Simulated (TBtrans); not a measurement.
# Eigenchannels: CN in line between two Ga chains

The transmission of CN in line between two Ga chains is taken apart here into eigenchannels, independent ways through the junction (PBE in SIESTA and TBtrans, DZP basis). They are numbered by size at each energy, so that one number can stand for different waves at different energies. Both spins are treated alike.

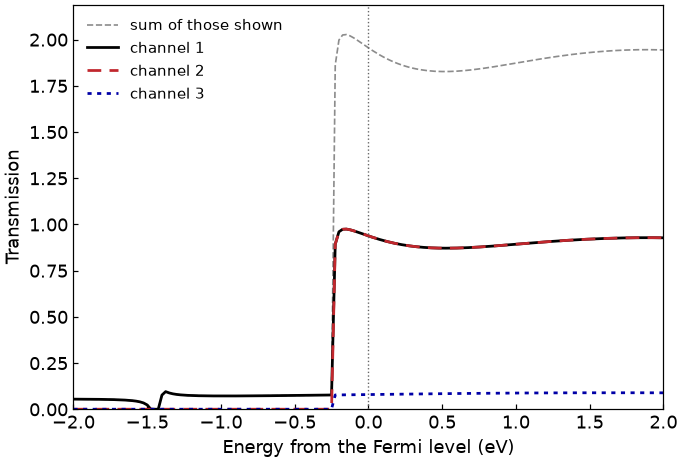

At the Fermi level channel 1, channel 2 and channel 3 pass 0.94, 0.94 and 0.08 of an electron wave for each spin. In this window channel 2 passes more than a tenth only from −0.23 eV on. The leads are straight, evenly spaced chains, which a free chain of such atoms needn't be.

Unless a measurement is named, the values are calculated.

The run (TBtrans, transmission, PBE, Ga10CN, 12 atoms, k-mesh 1×1×2, basis DZP, transverse mesh 1×1) took 1.5 s on 4 MPI ranks of Arm Neoverse V2, shared host. The earlier runs whose files it reads are not counted.
